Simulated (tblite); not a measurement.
# triplet C3H4O2 at 3 levels

Aim: a comparison of 3 runs (IPEA1-xTB, GFN2-xTB, GFN1-xTB) of triplet C3H4O2. 

Program for the calculation: tblite 0.8.0.

11 further runs of the same task are left out: 11 set aside as unsound or not needed.

### 1 Starting point

C3H4O2: 9 atoms, total charge 0, spin state triplet. SMILES of the parent species: `O=CCC=O`. The shape is that of a PBE0-D4/def2-TZVP optimisation. This is one conformer, not always the lowest. That shape belongs to the parent species and isn't relaxed for this state.

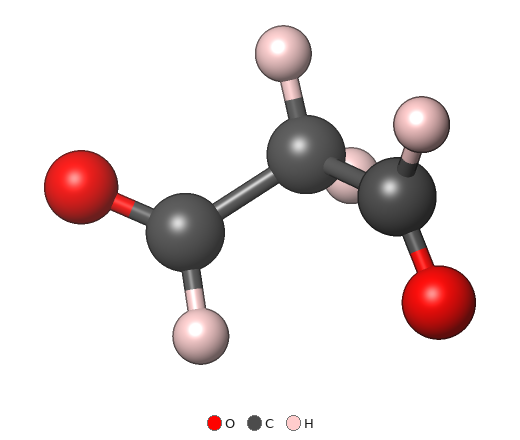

Viewed from a chosen angle; oxygen red, carbon dark grey, hydrogen pink.

### 2 Energy and gradient at IPEA1-xTB (run 1)

File calc.py:

```python
"""IPEA1-xTB energy and gradient with ASE"""
import json
import numpy as np
from ase import Atoms
from ase.units import Bohr
from tblite.ase import TBLite
from ase.units import Hartree
from ase.units import Debye

molecule = Atoms(["O", "C", "C", "C", "O", "H", "H", "H", "H"], positions=Bohr * np.array([
    [1.289549, -0.841117, 3.508654],
    [1.946796, -0.241129, 1.423909],
    [0.307080, -0.613972, -0.876833],
    [-2.134446, 0.855668, -0.612460],
    [-2.993137, 2.157500, -2.248963],
    [3.801184, 0.678223, 1.096797],
    [-0.217885, -2.618593, -0.932769],
    [1.251566, -0.094486, -2.631066],
    [-3.083277, 0.630791, 1.240416],
]))
start = molecule.get_positions()

molecule.calc = TBLite(
    method="IPEA1-xTB",
    charge=0,
    multiplicity=3,
    accuracy=0.1,
    spin_polarization=1.0,
)
print(f"E: {molecule.get_potential_energy() / Hartree:.6f} Eh")
print(f"Dipole: {np.linalg.norm(molecule.get_dipole_moment()) / Debye:.4f} D")
for a, q in zip(molecule, molecule.get_charges()):
    print(f"{a.symbol}{a.index + 1} {q:+.4f}")
print("Forces (eV/angstrom):")
for a, F in zip(molecule, molecule.get_forces()):
    print(f"{a.symbol:<2} {F[0]:11.6f} {F[1]:11.6f} {F[2]:11.6f}")
json.dump(dict(energy=molecule.get_potential_energy(), forces=molecule.get_forces().tolist(), dipole=molecule.get_dipole_moment().tolist(), charges=molecule.get_charges().tolist(),
               symbols=molecule.get_chemical_symbols(), start=start.tolist(), final=molecule.positions.tolist()), open("results.json", "w"))
```

On the command line:

```bash
$ python calc.py
```

Standard output:

```text
------------------------------------------------------------
  cycle        total energy    energy error   density error
------------------------------------------------------------
      1     -18.21739867420  -1.8446645E+01   3.6019701E-01
      2     -18.26300495829  -4.5606284E-02   3.2742299E-01
      3     -18.48694645594  -2.2394150E-01   2.1939167E-01
      4     -18.29849828193   1.8844817E-01   2.1346013E-01
      5     -18.50323270763  -2.0473443E-01   1.4587445E-01
      6     -18.68132584086  -1.7809313E-01   5.9257202E-02
      7     -18.69048391090  -9.1580700E-03   4.1007638E-02
      8     -18.69210740235  -1.6234915E-03   4.2179654E-02
      9     -18.70770318849  -1.5595786E-02   1.3002956E-02
     10     -18.70850818765  -8.0499916E-04   7.3498090E-03
     11     -18.70901076427  -5.0257663E-04   2.0818146E-03
     12     -18.70895215674   5.8607528E-05   3.1422195E-03
     13     -18.70904618035  -9.4023603E-05   5.2730168E-04
     14     -18.70904758761  -1.4072668E-06   3.6313554E-04
     15     -18.70904874543  -1.1578134E-06   1.0991382E-04
     16     -18.70904885896  -1.1353108E-07   1.9907725E-05
     17     -18.70904886233  -3.3699585E-09   8.3084302E-06
     18     -18.70904886117   1.1563444E-09   1.3588934E-05
     19     -18.70904886289  -1.7182202E-09   2.2411799E-06
     20     -18.70904886294  -4.6867399E-11   4.7111528E-07
------------------------------------------------------------

 total:                                   0.121 sec
E: -18.709049 Eh
Dipole: 2.3123 D
O1 -0.2604
C2 +0.0921
C3 -0.0085
C4 +0.1065
O5 -0.2508
H6 +0.1059
H7 +0.0616
H8 +0.0611
H9 +0.0924
Forces (eV/angstrom):
O    -0.940904   -1.099352    3.360468
C     0.601854    1.901629   -2.944491
C     0.005553   -0.464432   -0.344482
C     1.084163   -1.425027    3.054622
O    -0.855959    1.939029   -2.433773
H    -0.422972   -0.160569   -0.306795
H     0.108763   -0.476305   -0.283308
H     0.010103   -0.029174    0.059251
H     0.409399   -0.185798   -0.161492
```

Wall time 1.9 s (1 thread of Intel Xeon at 2.50GHz (Skylake/Cascade Lake), shared host).

### 3 Energy and forces at GFN2-xTB (run 2)

File script.py:

```python
import json
import numpy as np
from tblite.interface import Calculator
from tblite.interface import symbols_to_numbers

geometry = """
O      0.682400    -0.445100     1.856700
C      1.030200    -0.127600     0.753500
C      0.162500    -0.324900    -0.464000
C     -1.129500     0.452800    -0.324100
O     -1.583900     1.141700    -1.190100
H      2.011500     0.358900     0.580400
H     -0.115300    -1.385700    -0.493600
H      0.662300    -0.050000    -1.392300
H     -1.631600     0.333800     0.656400
"""
lines = [l.split() for l in geometry.strip().splitlines()]
symbols = [l[0] for l in lines]
numbers = np.array(symbols_to_numbers(symbols))
positions = np.array([l[1:4] for l in lines], float) / 0.52917721

tb = Calculator("GFN2-xTB", numbers, positions, charge=0, uhf=2)
tb.set("verbosity", 0)
tb.set("accuracy", 0.1)
res = tb.singlepoint()

print(f"total energy: {res.get('energy') * 27.211386:.8f} eV")
eps = np.atleast_2d(res.get("orbital-energies")) * 27.211386
occ = np.atleast_2d(res.get("orbital-occupations"))
filled = occ.sum(axis=0) if eps.shape[0] == 1 else occ[0]
homo = np.nonzero(filled > 0.5)[0].max()
print("  MO   occupation   energy/eV")
for i in range(max(0, homo - 4), min(eps.shape[1], homo + 5)):
    print(f"{i + 1:4d} {filled[i]:10.4f} {eps[0, i]:12.4f}")
mu = res.get("dipole") * 2.541746
print(f"dipole: {np.linalg.norm(mu):.4f} D, components " + " ".join(f"{c:.4f}" for c in mu))
q = res.get("charges")
g = res.get("gradient")
print("atom     charge      dE/dx        dE/dy        dE/dz   (Eh/bohr)")
for i, s in enumerate(symbols):
    print(f"{s:<2}{i + 1:<3} {q[i]:9.4f} {g[i, 0]:12.7f} {g[i, 1]:12.7f} {g[i, 2]:12.7f}")
print(f"gradient norm {np.linalg.norm(g):.6f} Eh/bohr")
out = {k: np.asarray(res.get(k)).tolist() for k in ("energy", "gradient", "charges", "dipole", "orbital-energies", "orbital-occupations")}
out.update(symbols=symbols, positions=(positions * 0.529177210903).tolist())
json.dump(out, open("results.json", "w"))
```

On the command line:

```bash
$ python script.py
```

Standard output:

```text
total energy: -446.27524254 eV
  MO   occupation   energy/eV
  11     2.0000     -14.2561
  12     2.0000     -13.5740
  13     1.9997     -11.9204
  14     1.0003     -11.5078
  15     0.9988      -7.6222
  16     0.0012      -7.2757
  17     0.0000       1.7683
  18     0.0000       2.1053
  19     0.0000       3.3815
dipole: 2.0884 D, components 1.6903 -0.8160 -0.9157
atom     charge      dE/dx        dE/dy        dE/dz   (Eh/bohr)
O 1     -0.2913    0.0157801    0.0140852   -0.0587137
C 2      0.1435   -0.0117253   -0.0216351    0.0504447
C 3     -0.0617   -0.0029468    0.0097711    0.0087229
C 4      0.1605   -0.0161242    0.0262159   -0.0465334
O 5     -0.2761    0.0157244   -0.0355247    0.0389226
H 6      0.0824    0.0060134   -0.0016340    0.0023832
H 7      0.0797   -0.0020578    0.0078209    0.0041156
H 8      0.0816    0.0008186   -0.0003006    0.0002772
H 9      0.0815   -0.0054825    0.0012014    0.0003808
gradient norm 0.116281 Eh/bohr
```

Wall time 1.1 s (1 thread of Intel Xeon at 2.50GHz (Skylake/Cascade Lake), shared host).

### 4 Energy and gradient at GFN1-xTB (run 3)

File start.xyz:

```xyz
9

O      0.682400    -0.445100     1.856700
C      1.030200    -0.127600     0.753500
C      0.162500    -0.324900    -0.464000
C     -1.129500     0.452800    -0.324100
O     -1.583900     1.141700    -1.190100
H      2.011500     0.358900     0.580400
H     -0.115300    -1.385700    -0.493600
H      0.662300    -0.050000    -1.392300
H     -1.631600     0.333800     0.656400
```

File script.py:

```python
import json
import numpy as np
from tblite.interface import Calculator
from tblite.interface import symbols_to_numbers

symbols = list(map(str, np.loadtxt("start.xyz", skiprows=2, usecols=0, dtype=str, ndmin=1)))
numbers = np.array(symbols_to_numbers(symbols))
positions = np.loadtxt("start.xyz", skiprows=2, usecols=(1, 2, 3), ndmin=2) / 0.529177210903

tb = Calculator("GFN1-xTB", numbers, positions, charge=0, uhf=2)
tb.set("accuracy", 0.1)
tb.add("spin-polarization", 1.0)
sp = tb.singlepoint()

print(f"Energy: {sp.get('energy') * 627.5095:.8f} kcal/mol")
eps = np.atleast_2d(sp.get("orbital-energies")) * 27.211386
occ = np.atleast_2d(sp.get("orbital-occupations"))
filled = occ.sum(axis=0) if eps.shape[0] == 1 else occ[0]
homo = np.nonzero(filled > 0.5)[0].max()
print("  MO   occupation   energy/eV")
for i in range(max(0, homo - 4), min(eps.shape[1], homo + 5)):
    print(f"{i + 1:4d} {filled[i]:10.4f} {eps[0, i]:12.4f}")
mu = sp.get("dipole") * 2.541746
print(f"|mu|: {np.linalg.norm(mu):.4f} D, components " + " ".join(f"{c:.4f}" for c in mu))
q = sp.get("charges")
g = sp.get("gradient")
print("atom     charge      dE/dx        dE/dy        dE/dz   (Eh/bohr)")
for i, s in enumerate(symbols):
    print(f"{s:<2}{i + 1:<3} {q[i]:9.4f} {g[i, 0]:12.7f} {g[i, 1]:12.7f} {g[i, 2]:12.7f}")
print(f"gradient norm {np.linalg.norm(g):.6f} Eh/bohr")
out = {k: np.asarray(sp.get(k)).tolist() for k in ("energy", "gradient", "charges", "dipole", "orbital-energies", "orbital-occupations")}
out.update(symbols=symbols, positions=(positions * 0.529177210903).tolist())
json.dump(out, open("results.json", "w"))
```

On the command line:

```bash
$ python script.py
```

Standard output:

```text
------------------------------------------------------------
  cycle        total energy    energy error   density error
------------------------------------------------------------
      1     -17.32410868897  -1.7497106E+01   4.8642190E-01
      2     -17.60898606986  -2.8487738E-01   2.9722103E-01
      3     -17.40863546359   2.0035061E-01   2.6509116E-01
      4     -17.49766479724  -8.9029334E-02   1.8965201E-01
      5     -17.55782264623  -6.0157849E-02   1.4139606E-01
      6     -17.65887882140  -1.0105618E-01   7.3542546E-02
      7     -17.65955507806  -6.7625667E-04   8.0455234E-02
      8     -17.65940205636   1.5302171E-04   7.9374014E-02
      9     -17.69859975160  -3.9197695E-02   2.4862693E-02
     10     -17.69387311892   4.7266327E-03   3.3640287E-02
     11     -17.69862543713  -4.7523182E-03   2.0290857E-02
     12     -17.70142079445  -2.7953573E-03   3.6681896E-03
     13     -17.70150692332  -8.6128872E-05   1.1820154E-03
     14     -17.70151070746  -3.7841379E-06   9.2580112E-04
     15     -17.70151560020  -4.8927471E-06   3.1457854E-04
     16     -17.70151633429  -7.3408965E-07   6.5589161E-05
     17     -17.70151633929  -4.9999613E-09   4.8200847E-05
     18     -17.70151635033  -1.1040413E-08   2.0837822E-05
     19     -17.70151635372  -3.3812633E-09   1.3087212E-06
------------------------------------------------------------

 total:                                   0.071 sec
Energy: -11107.86967636 kcal/mol
  MO   occupation   energy/eV
  11     1.0000     -15.7383
  12     1.0000     -15.0593
  13     1.0000     -13.3952
  14     1.0000     -12.9473
  15     0.9979      -8.6365
  16     0.0021      -8.3166
  17     0.0000      -4.1790
  18     0.0000      -3.9555
  19     0.0000      -3.5241
|mu|: 2.6435 D, components 2.1894 -1.0175 -1.0768
atom     charge      dE/dx        dE/dy        dE/dz   (Eh/bohr)
O 1     -0.4295    0.0218663    0.0169769   -0.0657997
C 2      0.2808   -0.0188863   -0.0244358    0.0547581
C 3     -0.0424   -0.0036072    0.0128662    0.0124832
C 4      0.3243   -0.0080908    0.0223117   -0.0477625
O 5     -0.4177    0.0108086   -0.0320900    0.0381922
H 6      0.0824    0.0052764   -0.0023681    0.0040885
H 7      0.0632   -0.0028455    0.0055244    0.0044710
H 8      0.0637    0.0008056   -0.0000881    0.0009786
H 9      0.0751   -0.0053271    0.0013028   -0.0014092
gradient norm 0.122372 Eh/bohr
```

Wall time 0.89 s (1 thread of Intel Xeon at 2.50GHz (Skylake/Cascade Lake), shared host).

### 5 All runs side by side

```csv
run,level,spin polarization,energy (Eh),dipole moment (D),largest force (eV/Å),wall time
1,IPEA1-xTB,1,-18.709049,2.31,3.659,1.9 s
2,GFN2-xTB,–,-16.400313,2.09,3.209,1.1 s
3,GFN1-xTB,1,-17.701516,2.64,3.671,0.89 s
```

### 6 Results

```
                                    quantity         value
                         run 3: total energy  -17.70152 Eh
                        run 3: dipole moment        2.64 D
run 3: HOMO energy (as the program lists it)      -8.64 eV
run 3: LUMO energy (as the program lists it)      -8.32 eV
             run 3: largest force on an atom    3.671 eV/Å
```

**Reading.** The dipole moment (its size) runs from 2.09 D (GFN2-xTB) to 2.64 D (GFN1-xTB). Force-field and semi-empirical energies have zeros of their own, so their totals don't compare. All runs together took 3.9 s, the longest 1.9 s.
